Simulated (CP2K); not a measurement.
# Mercaptoacetylene: bond lengths and angles

Mercaptoacetylene (C₂H₂S), its geometry optimised with PBE in CP2K. Hydrogen atoms carry no label.

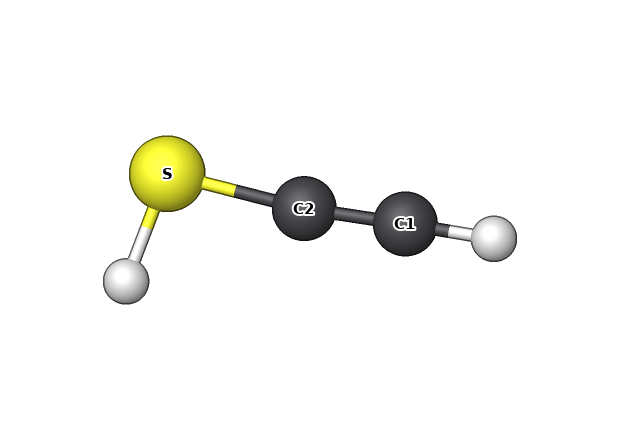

Among the bonds without hydrogen the shortest is a C–C bond with 1.217 Å, the longest a C–S bond with 1.684 Å.

| bond | length (Å) |
| --- | --- |
| C1–C2 | 1.217 |
| C2–S | 1.684 |

| angle | degrees |
| --- | --- |
| C1–C2–S | 174.4 |

The run (CP2K, relaxation, PBE, C2H2S, 5 atoms, basis TZV2P-MOLOPT) took 3.6 min on 2 threads of Arm Neoverse N1, shared host.
